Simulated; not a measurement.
Geometry relaxation, with input and output: GaH5SO2

GaH5SO2, computed with UKS PBE0/def2-SVP.

The input holds or restrains some coordinates. It belongs to a series of runs on one base structure; here: pulled along the bonds that form and break, towards end A. Figures and captions count atoms from 1; the log counts them from 0 in places.

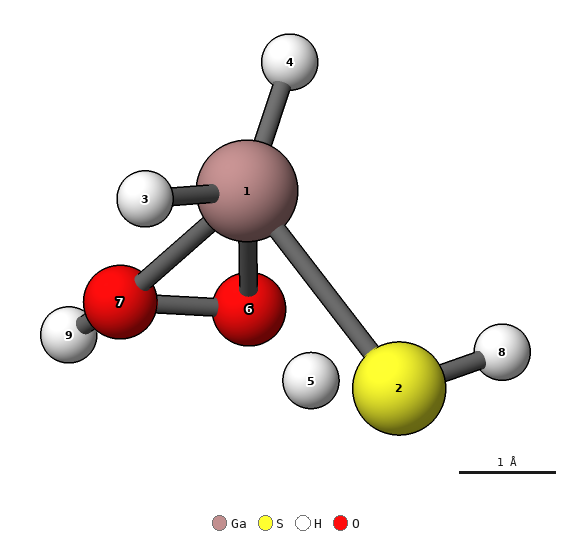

The input geometry (ball-and-stick view, seen at a tilt; atoms are numbered from 1 in the order of the input). Sticks mark near contacts.

Input file:
```yaml
crystal:
  periodic: [false, false, false]
  atoms:
    - { symbol: Ga, position_ang: [-0.7622, -0.7619, -0.2586] }
    - { symbol: S, position_ang: [1.7688, -1.1626, 0.423] }
    - { symbol: H, position_ang: [-0.7909, -1.1815, -1.7541] }
    - { symbol: H, position_ang: [-1.9831, -0.9307, 0.6759] }
    - { symbol: H, position_ang: [1.0494, 0.4775, 0.4887] }
    - { symbol: O, position_ang: [-0.0269, 1.1646, 0.5111] }
    - { symbol: O, position_ang: [-0.4279, 1.3235, -0.8573] }
    - { symbol: H, position_ang: [1.6272, -1.2156, 1.7445] }
    - { symbol: H, position_ang: [-0.4543, 2.2868, -0.9732] }
magnetization:
  spin_polarized: true
basis:
  gaussian: { orbitals: def2-SVP }
hamiltonian:
  xc: pbe0
relax:
  f_tol: 0.15
  max_steps: 25
  restrain:
    - { distance: [0, 5], at: 3.18, k: 30.0 }
    - { distance: [4, 1], at: 2.66, k: 30.0 }
    - { distance: [0, 1], at: 2.27, k: 30.0 }
    - { distance: [4, 5], at: 0.97, k: 30.0 }
```

Command:
```bash
dft run input.yaml --threads 4 --pin off --max-ram 5120MiB --backend cpu --events-out ev --progress --plain --runs-dir out
```

The program's output:
```
The last accepted step is kept in [file] (removed where the run ends without a failure and the disk answers)
Engine: dft, aarch64-unknown-linux-gnu
Functional definition: PBE0
  parameter a = 0.25
  parameter kappa = 0.804
  parameter beta = 0.06672455060314922
  exchange = (1 - a)*pbe_x(kappa = kappa, mu = beta*pi^2/3) + a*exact_x
  correlation = pbe_c(beta = beta)
1068 factors; integrals over basis functions are off by at most 2.9e-4 eV
mean field evaluation 1: about -67355.3536 eV, gradient 2.5e1 eV
mean field evaluation 2: about -67354.6456 eV, gradient 3.0e1 eV
mean field evaluation 4: about -67357.4190 eV, gradient 2.5e0 eV
mean field evaluation 8: about -67357.4417 eV, gradient 1.7e-1 eV
mean field evaluation 16: about -67357.4418 eV, gradient 1.4e-5 eV
mean field -67357.44184330 eV, -2475.3403312275 hartree, gradient 1.4e-5 eV, S^2 0.000000; 0 other end points of the search recorded, 0 dependent functions left out
the calculation of the forces begins
reference -67357.44187235 eV, -2475.3403322950 hartree; 34, 34 occupied and 69, 69 virtual orbitals, 1068 factors
relax step   1: F+E_penalty+E_count = -67357.44184330 eV  Δ(F+E_penalty+E_count) = +0.000e0 eV  max|allowed force component| = 1.422e0 eV/Å  E_restraint = 29.27286886 eV  max|allowed force component, restraints' pulls added| = 2.926e1 eV/Å  Δτ_max = 0.0000 Å  (30 SCF iters, accepted)
  distance Ga 0 - O 5 = 2.2010 Å
  distance H 4 - S 1 = 1.7921 Å
  distance Ga 0 - S 1 = 2.6516 Å
  distance H 4 - O 5 = 1.2771 Å
these checks for a lower state are left out or cut short: starts, cluster_reference, orbital_swaps, neighbouring_geometries, increment
1068 factors; integrals over basis functions are off by at most 3.0e-4 eV
mean field -67357.77799757 eV, -2475.3526846691 hartree, gradient 4.7e-5 eV, S^2 0.000000; 0 other end points of the search recorded, 0 dependent functions left out
[... from here on the field's lines of each further geometry are left out, up to the last ...]
relax step   2: F+E_penalty+E_count = -67357.77799757 eV  Δ(F+E_penalty+E_count) = -3.362e-1 eV  max|allowed force component| = 2.083e0 eV/Å  E_restraint = 12.87036929 eV  max|allowed force component, restraints' pulls added| = 1.992e1 eV/Å  Δτ_max = 0.1948 Å  (33 SCF iters, accepted)
relax step   3: F+E_penalty+E_count = -67358.06142025 eV  Δ(F+E_penalty+E_count) = -2.834e-1 eV  max|allowed force component| = 1.971e0 eV/Å  E_restraint = 3.41822504 eV  max|allowed force component, restraints' pulls added| = 9.790e0 eV/Å  Δτ_max = 0.1948 Å  (33 SCF iters, accepted)
relax step   4: F+E_penalty+E_count = -67358.23676501 eV  Δ(F+E_penalty+E_count) = -1.753e-1 eV  max|allowed force component| = 1.505e0 eV/Å  E_restraint = 0.06600167 eV  max|allowed force component, restraints' pulls added| = 2.428e0 eV/Å  Δτ_max = 0.1945 Å  (33 SCF iters, accepted)
relax step   5: F+E_penalty+E_count = -67358.52393919 eV  Δ(F+E_penalty+E_count) = -2.872e-1 eV  max|allowed force component| = 8.198e-1 eV/Å  E_restraint = 0.00113122 eV  max|allowed force component, restraints' pulls added| = 8.198e-1 eV/Å  Δτ_max = 0.1974 Å  (31 SCF iters, accepted)
relax step   6: F+E_penalty+E_count = -67358.64238725 eV  Δ(F+E_penalty+E_count) = -1.184e-1 eV  max|allowed force component| = 5.774e-1 eV/Å  E_restraint = 0.00074749 eV  max|allowed force component, restraints' pulls added| = 5.774e-1 eV/Å  Δτ_max = 0.2000 Å  (32 SCF iters, accepted)
relax step   7: F+E_penalty+E_count = -67358.71666378 eV  Δ(F+E_penalty+E_count) = -7.428e-2 eV  max|allowed force component| = 1.205e0 eV/Å  E_restraint = 0.00111896 eV  max|allowed force component, restraints' pulls added| = 1.205e0 eV/Å  Δτ_max = 0.1936 Å  (31 SCF iters, accepted)
relax step   8: F+E_penalty+E_count = -67358.79032989 eV  Δ(F+E_penalty+E_count) = -7.367e-2 eV  max|allowed force component| = 5.392e-1 eV/Å  E_restraint = 0.00153074 eV  max|allowed force component, restraints' pulls added| = 5.392e-1 eV/Å  Δτ_max = 0.1998 Å  (30 SCF iters, accepted)
relax step   9: F+E_penalty+E_count = -67358.83524209 eV  Δ(F+E_penalty+E_count) = -4.491e-2 eV  max|allowed force component| = 3.625e-1 eV/Å  E_restraint = 0.00191411 eV  max|allowed force component, restraints' pulls added| = 2.325e-1 eV/Å  Δτ_max = 0.1860 Å  (32 SCF iters, accepted)
relax step  10: F+E_penalty+E_count = -67358.83455951 eV  Δ(F+E_penalty+E_count) = +6.826e-4 eV  max|allowed force component| = 5.939e-1 eV/Å  E_restraint = 0.00231126 eV  max|allowed force component, restraints' pulls added| = 4.857e-1 eV/Å  Δτ_max = 0.1432 Å  (31 SCF iters, rejected (line search))
the calculation of the forces begins
reference -67358.84738234 eV, -2475.3919838343 hartree; 34, 34 occupied and 69, 69 virtual orbitals, 1068 factors
relax step  11: F+E_penalty+E_count = -67358.84735487 eV  Δ(F+E_penalty+E_count) = -1.211e-2 eV  max|allowed force component| = 3.747e-1 eV/Å  E_restraint = 0.00168595 eV  max|allowed force component, restraints' pulls added| = 1.449e-1 eV/Å  Δτ_max = 0.0716 Å  (28 SCF iters, accepted)
```

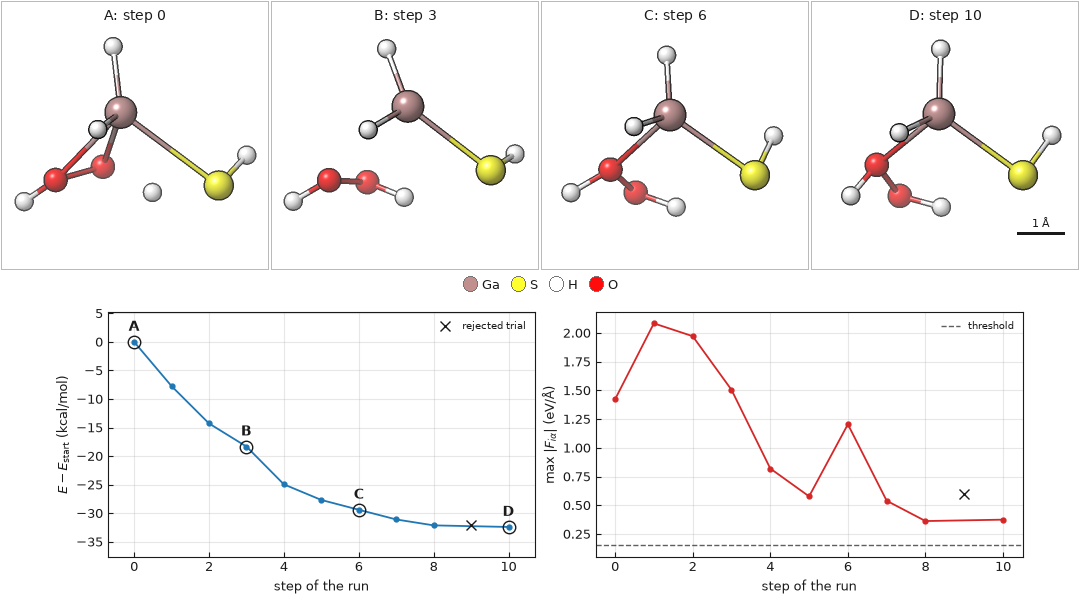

Frames of the restrained relaxation (ball-and-stick view, seen at a tilt) above the curves, on which the letters mark them (the first geometry is step 0 here and step 1 in the log).

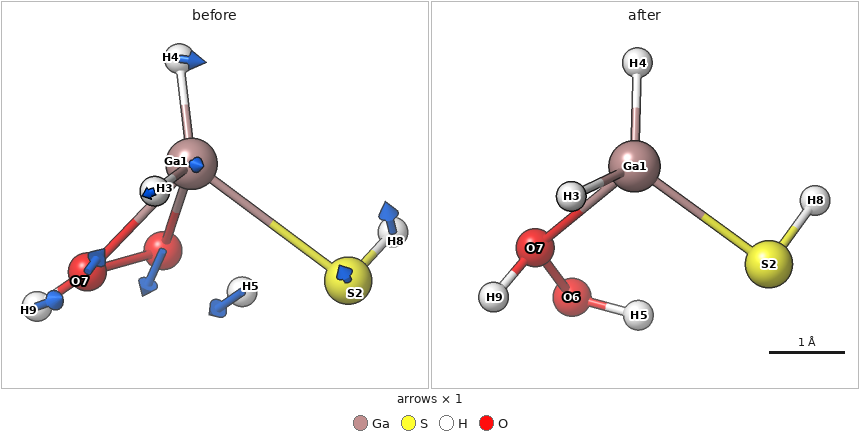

Before (left) and after (right) the restrained relaxation, at one scale (ball-and-stick view, seen at a tilt). The blue arrows give the displacements, at true length. The largest move after the best rigid fit is that of O6, 0.84 Å. Largest moves by element: O 0.84 Å, H 0.83 Å, S 0.31 Å, Ga 0.26 Å. Distances before and after: Ga1–O6 2.201 → 3.177 Å, Ga1–S2 2.652 → 2.266 Å, H5–O6 1.277 → 0.974 Å, O6–O7 1.435 → 1.410 Å. New bonds form: H5–O6 (1.28 → 0.97 Å). Bonds break: Ga1–O6 (2.20 → 3.18 Å). Among the angles that change: Ga1–O7–H9 166.2° → 114.7°, Ga1–O7–O6 71.2° → 121.5°, H4–Ga1–O7 112.9° → 100.4°. After 10 geometry steps the energy has fallen by 32.4 kcal/mol. The largest force component goes from 1.4 to 0.37 eV/Å. The line search rejected the trial step at point 9 (counted from 0) and went back. (Atoms are counted from 1 in the order of the input.)

```
  distance Ga 0 - O 5 = 3.1770 Å
  distance H 4 - S 1 = 2.6514 Å
  distance Ga 0 - S 1 = 2.2661 Å
  distance H 4 - O 5 = 0.9738 Å
1068 factors; integrals over basis functions are off by at most 4.1e-4 eV
mean field -67358.84735487 eV, -2475.3919828247 hartree, gradient 4.3e-5 eV, S^2 0.000000; 1 other end points of the search recorded, 0 dependent functions left out
the calculation of the forces begins
reference -67358.84738234 eV, -2475.3919838343 hartree; 34, 34 occupied and 69, 69 virtual orbitals, 1068 factors
Total energy: -67358.84738234 eV, -2475.3919838343 hartree
Atom 0 at    -0.635200    -0.977856    -0.330891 Å, force     0.063644     0.007943     0.099146 eV/Å
Atom 1 at     1.514163    -1.293749     0.313748 Å, force    -0.066631     0.220942    -0.064762 eV/Å
Atom 2 at    -0.847556    -1.050145    -1.883335 Å, force     0.014918     0.030695    -0.004013 eV/Å
Atom 3 at    -1.713254    -1.196603     0.779189 Å, force     0.015923    -0.000411    -0.017011 eV/Å
Atom 4 at     1.040021     1.297358     0.615767 Å, force     0.275113    -0.374741     0.077945 eV/Å
Atom 5 at     0.314817     1.937162     0.502032 Å, force    -0.187982     0.008516    -0.046161 eV/Å
Atom 6 at    -0.538833     1.224131    -0.365269 Å, force    -0.080681     0.132440    -0.050310 eV/Å
Atom 7 at     1.218924    -1.548569     1.604711 Å, force    -0.014882     0.012941     0.053210 eV/Å
Atom 8 at    -0.352982     1.608372    -1.235951 Å, force    -0.019422    -0.038326    -0.048045 eV/Å
Dipole moment:     0.007646     0.322509    -0.150328 e Å
```

Trajectory as extended XYZ (Å, eV, eV/Å), 11 frames, from step=1 to step=11:
```
9
Properties=species:S:1:pos:R:3:forces:R:3 step=1 energy=-67357.44184
Ga   -0.7622   -0.7619   -0.2586    0.5750  -0.4890   0.2660
S     1.7688   -1.1626    0.4230   -1.1688   0.8517  -0.7861
H    -0.7909   -1.1815   -1.7541    0.2630  -0.0425  -0.1511
H    -1.9831   -0.9307    0.6759    0.0209  -0.0521   0.4066
H     1.0494    0.4775    0.4887   -1.2202   0.4718  -0.2477
O    -0.0269    1.1646    0.5111    1.4220  -1.2428   0.1523
O    -0.4279    1.3235   -0.8573    0.3243   0.7784  -0.2092
H     1.6272   -1.2156    1.7445   -0.1477  -0.1060   0.6170
H    -0.4543    2.2868   -0.9732   -0.0684  -0.1696  -0.0478
9
Properties=species:S:1:pos:R:3:forces:R:3 step=2 energy=-67357.77800
Ga   -0.7259   -0.9335   -0.2855    0.7925  -0.0736   1.1355
S     1.7267   -1.2998    0.3910   -1.5619   0.5619  -0.2515
H    -0.7881   -1.1876   -1.7671    0.1312  -0.2950  -0.9457
H    -1.9787   -0.9337    0.6770    0.4713  -0.0367   0.0936
H     0.9592    0.6501    0.4944   -2.0831   1.5530  -0.0654
O     0.0565    1.3131    0.5611    1.8660  -1.6439  -0.8779
O    -0.4189    1.3243   -0.8327    0.6304   0.3190   1.1853
H     1.6267   -1.2170    1.7416   -0.1431  -0.0980  -0.1074
H    -0.4574    2.2841   -0.9799   -0.1032  -0.2868  -0.1666
9
Properties=species:S:1:pos:R:3:forces:R:3 step=3 energy=-67358.06142
Ga   -0.6794   -1.1119   -0.2957    0.4825   0.3684   1.5301
S     1.6578   -1.4238    0.3587   -1.4155   0.4796   0.4252
H    -0.7874   -1.1939   -1.7868    0.0582  -0.3807  -1.1025
H    -1.9648   -0.9341    0.6747    0.8396  -0.2460  -0.1937
H     0.8859    0.8297    0.5121    0.2472  -0.0481  -0.0257
O     0.1305    1.4505    0.5942   -0.6594  -0.1685  -1.5017
O    -0.4073    1.3241   -0.8043    0.8245   0.5592   1.9714
H     1.6239   -1.2192    1.7303   -0.2110  -0.2161  -0.8242
H    -0.4591    2.2787   -0.9832   -0.1661  -0.3477  -0.2789
9
Properties=species:S:1:pos:R:3:forces:R:3 step=4 energy=-67358.23676
Ga   -0.6490   -1.2608   -0.2814   -0.1242   0.8035   0.4623
S     1.5304   -1.5335    0.3310   -0.2670   0.3576   0.5944
H    -0.7781   -1.2368   -1.8191    0.0598  -0.4071  -0.3292
H    -1.8982   -0.9771    0.6730    0.5445  -0.3221  -0.0580
H     0.8989    1.0183    0.5580    1.3102  -0.9377   0.0718
O     0.1693    1.6199    0.6028   -1.5049   0.3948  -1.1227
O    -0.3787    1.3398   -0.7438    0.5182   0.9017   1.4695
H     1.5832   -1.2426    1.6856   -0.3649  -0.2912  -0.7829
H    -0.4776    2.2730   -1.0059   -0.1716  -0.4995  -0.3052
9
Properties=species:S:1:pos:R:3:forces:R:3 step=5 energy=-67358.52394
Ga   -0.6496   -1.1803   -0.3131    0.0657   0.2593  -0.3083
S     1.5092   -1.4904    0.2885   -0.2921   0.3976   0.7473
H    -0.7687   -1.3775   -1.8724   -0.0509  -0.0504   0.1939
H    -1.8116   -1.0527    0.7342    0.2113  -0.0425  -0.0259
H     0.9697    1.0972    0.5883    0.4859  -0.2773   0.1128
O     0.2388    1.7294    0.6041   -0.5037  -0.1506  -0.6021
O    -0.3796    1.3417   -0.6468    0.1936   0.8198   0.5901
H     1.3974   -1.3003    1.6521   -0.0472  -0.1920  -0.7025
H    -0.5055    2.2331   -1.0349   -0.0625  -0.7640  -0.0055
9
Properties=species:S:1:pos:R:3:forces:R:3 step=6 energy=-67358.64239
Ga   -0.5926   -1.1167   -0.4302   -0.2121   0.2727   0.2868
S     1.5202   -1.4173    0.3262   -0.0384   0.2638   0.1662
H    -0.9598   -1.3800   -1.9314    0.2906   0.0347   0.0051
H    -1.6858   -1.0474    0.6889    0.0324  -0.0409   0.0481
H     1.0524    1.1772    0.6583    0.1936  -0.2548  -0.0857
O     0.2725    1.7572    0.6252   -0.3404  -0.0719  -0.3233
O    -0.3779    1.2382   -0.5377    0.1705   0.4965   0.2210
H     1.2832   -1.2629    1.6640   -0.1322  -0.1227  -0.4420
H    -0.5121    2.0518   -1.0633    0.0360  -0.5774   0.1238
9
Properties=species:S:1:pos:R:3:forces:R:3 step=7 energy=-67358.71666
Ga   -0.5929   -1.0498   -0.4049    0.0107   0.1032   0.0812
S     1.5466   -1.3551    0.2870   -0.4507   0.2134   0.6886
H    -0.8783   -1.3033   -1.9262    0.0666   0.0856   0.0235
H    -1.6550   -1.0364    0.7468    0.0302  -0.1336  -0.0201
H     1.0890    1.2331    0.6579    0.1345  -0.2366  -0.0702
O     0.3186    1.8288    0.5878   -0.3174  -0.3248  -0.3310
O    -0.4168    1.1599   -0.4400    0.0596   1.2046  -0.2887
H     1.1254   -1.3545    1.5994    0.3404  -0.0778  -0.5844
H    -0.5365    1.8774   -1.1078    0.1260  -0.8340   0.5012
9
Properties=species:S:1:pos:R:3:forces:R:3 step=8 energy=-67358.79033
Ga   -0.6158   -1.0362   -0.3651    0.1237   0.1319  -0.0184
S     1.5191   -1.3551    0.3310   -0.2385   0.2371   0.2083
H    -0.8456   -1.1066   -1.9135    0.0110  -0.0573   0.0057
H    -1.6799   -1.1934    0.7684   -0.0200  -0.0145  -0.0245
H     1.1150    1.2554    0.5824    0.1305  -0.2920  -0.0442
O     0.3452    1.8534    0.5349   -0.2184  -0.0829  -0.1458
O    -0.4597    1.1708   -0.4121   -0.0107   0.5392  -0.0179
H     1.1320   -1.3853    1.6335    0.1516  -0.0698  -0.1738
H    -0.5102    1.7970   -1.1595    0.0708  -0.3916   0.2106
9
Properties=species:S:1:pos:R:3:forces:R:3 step=9 energy=-67358.83524
Ga   -0.6233   -0.9767   -0.3395   -0.0059  -0.0803   0.1153
S     1.5178   -1.2941    0.3290   -0.0426   0.2226  -0.1273
H    -0.8449   -1.0918   -1.8901    0.0400   0.0781   0.0217
H    -1.7135   -1.1901    0.7661    0.0591   0.0138  -0.0425
H     1.0619    1.3041    0.5907    0.3421  -0.3625   0.1335
O     0.3258    1.9343    0.5048   -0.1951  -0.0510  -0.0421
O    -0.5231    1.2133   -0.3614   -0.1645   0.1814   0.0653
H     1.1985   -1.5558    1.6107   -0.0193   0.0127   0.1087
H    -0.3990    1.6569   -1.2103   -0.0139  -0.0148  -0.2325
9
Properties=species:S:1:pos:R:3:forces:R:3 step=10 energy=-67358.83456 accepted=F
Ga   -0.6544   -1.0073   -0.3249    0.0884   0.2295  -0.0119
S     1.5110   -1.3040    0.2740   -0.1076   0.2237  -0.0512
H    -0.8763   -1.0077   -1.8781    0.0027  -0.1026  -0.0041
H    -1.7301   -1.2009    0.7923    0.0460  -0.0197  -0.0171
H     1.0132    1.2635    0.7004    0.1351  -0.5939  -0.2267
O     0.3030    1.9017    0.5121   -0.4390   0.3422  -0.1187
O    -0.5356    1.2178   -0.4021    0.1916  -0.0533   0.4857
H     1.2588   -1.4442    1.5898   -0.0191  -0.0636   0.0986
H    -0.2896    1.5813   -1.2634    0.1020   0.0377  -0.1546
9
Properties=species:S:1:pos:R:3:forces:R:3 step=11 energy=-67358.84736
Ga   -0.6352   -0.9779   -0.3309    0.0636   0.0079   0.0991
S     1.5142   -1.2937    0.3137   -0.0666   0.2209  -0.0648
H    -0.8476   -1.0501   -1.8833    0.0149   0.0307  -0.0040
H    -1.7133   -1.1966    0.7792    0.0159  -0.0004  -0.0170
H     1.0400    1.2974    0.6158    0.2751  -0.3747   0.0779
O     0.3148    1.9372    0.5020   -0.1880   0.0085  -0.0462
O    -0.5388    1.2241   -0.3653   -0.0807   0.1324  -0.0503
H     1.2189   -1.5486    1.6047   -0.0149   0.0129   0.0532
H    -0.3530    1.6084   -1.2360   -0.0194  -0.0383  -0.0480
```

Summary:

| quantity | value |
| --- | --- |
| outcome | converged under the restraints of the input |
| total energy | −67358.8474 eV |
| mean-field energy | −67358.8474 eV |
| largest force (length of the vector) at the end, held atoms and coordinates included | 0.471 eV/Å |
| hardware | 4 threads of Arm Neoverse N1, 16 GiB of memory available, shared host |
| wall time | 48 s (CPU time 3 min) |
| peak memory | 0.35 GiB |
